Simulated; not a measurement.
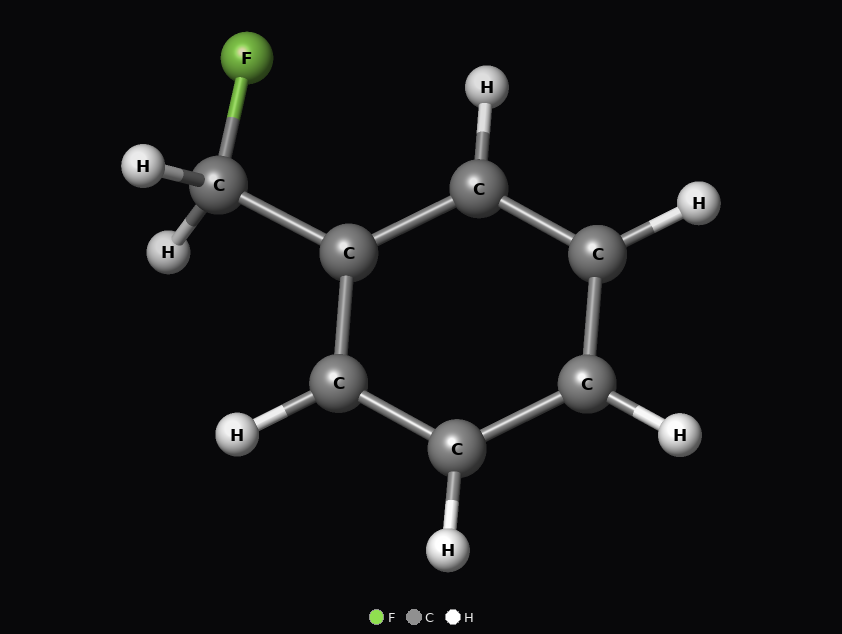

The picture shows the input geometry.

Input:

```yaml
crystal:
  periodic: [false, false, false]
  atoms:
    - {symbol: F, position_ang: [1.803509, -1.331771, 2.000660]}
    - {symbol: C, position_ang: [1.756822, -0.136279, 1.317199]}
    - {symbol: C, position_ang: [0.557176, -0.053164, 0.422571]}
    - {symbol: C, position_ang: [0.371336, 1.084549, -0.356626]}
    - {symbol: C, position_ang: [-0.728281, 1.192052, -1.190616]}
    - {symbol: C, position_ang: [-1.655579, 0.160794, -1.255336]}
    - {symbol: C, position_ang: [-1.472935, -0.973232, -0.481012]}
    - {symbol: C, position_ang: [-0.370766, -1.082003, 0.356129]}
    - {symbol: H, position_ang: [1.741874, 0.669167, 2.059477]}
    - {symbol: H, position_ang: [2.680193, -0.050945, 0.734257]}
    - {symbol: H, position_ang: [1.093622, 1.894364, -0.311134]}
    - {symbol: H, position_ang: [-0.862708, 2.083096, -1.793150]}
    - {symbol: H, position_ang: [-2.516698, 0.243388, -1.908219]}
    - {symbol: H, position_ang: [-2.192591, -1.782764, -0.526335]}
    - {symbol: H, position_ang: [-0.226776, -1.967950, 0.961433]}
basis:
  gaussian: {orbitals: "6-31G*"}
hamiltonian: {xc: {name: BLYP}}
md: {timestep: 2 fs, n_steps: 20, ensemble: nvt_langevin, temperature: 700, initial_velocities: maxwell_boltzmann, friction: 0.01, seed: 683}
```

It was started with:

```sh
dft run in.yaml --threads 4 --pin off --events-out ev --progress --plain --max-ram 11315MiB
```

Output (its end):

```
mean field -10085.23776467 eV, -370.6256518319 hartree, gradient 1.6e-5 eV, S^2 0.000000; 1 other end points of the search recorded, 0 dependent functions left out
the calculation of the forces begins
reference -10085.23808192 eV, -370.6256634905 hartree; 29, 29 occupied and 105, 105 virtual orbitals, 1577 factors
md step    20: t =    40.00 fs  T =   463.0 K  F+E_penalty+E_count = -10085.23776467 eV  E_kin = 0.897735 eV  (52 SCF iters)
Total energy: -10085.23808192 eV, -370.6256634905 hartree
Atom 0 at     1.825936    -1.359480     2.150198 Å, force    -0.377797    -0.934950     0.325902 eV/Å
Atom 1 at     1.835379    -0.233915     1.365786 Å, force     1.010968     1.810759    -0.123831 eV/Å
Atom 2 at     0.636682    -0.046366     0.479499 Å, force    -0.516832     0.698577    -1.540143 eV/Å
Atom 3 at     0.482761     1.162212    -0.303401 Å, force    -1.434317    -0.491731    -0.078840 eV/Å
Atom 4 at    -0.712271     1.368826    -1.065471 Å, force     0.216182     0.025599     0.514309 eV/Å
Atom 5 at    -1.661182     0.339530    -1.201759 Å, force    -0.633189     0.424957    -1.082087 eV/Å
Atom 6 at    -1.469911    -0.859664    -0.488020 Å, force    -0.654360     0.441689    -0.653264 eV/Å
Atom 7 at    -0.341652    -1.046545     0.326749 Å, force    -0.218800    -0.089794     0.247616 eV/Å
Atom 8 at     1.833488     0.674347     2.084361 Å, force     0.608335    -0.936935    -0.932443 eV/Å
Atom 9 at     2.767651    -0.295731     0.702019 Å, force    -0.635878     0.453900     0.859265 eV/Å
Atom 10 at     1.193861     1.975541    -0.409608 Å, force     0.539388     0.050621     0.703553 eV/Å
Atom 11 at    -1.011720     2.375916    -1.431502 Å, force     0.747436    -0.479423    -0.238791 eV/Å
Atom 12 at    -2.497504     0.501390    -1.995259 Å, force     0.983009    -0.436437     1.657119 eV/Å
Atom 13 at    -2.297199    -1.569748    -0.567513 Å, force     0.350527    -0.522544     0.131762 eV/Å
Atom 14 at    -0.223665    -1.991376     0.857248 Å, force     0.015327    -0.014290     0.209873 eV/Å
Dipole moment:    -0.012527     0.216736    -0.153144 e Å
```

Self-consistency was reached.

Cost: a run of the calculation behind this (15 atoms in its input) took 48 s of wall time on 4 threads of Arm Neoverse V1. The host was shared, so the time is rough. The program was a development build.
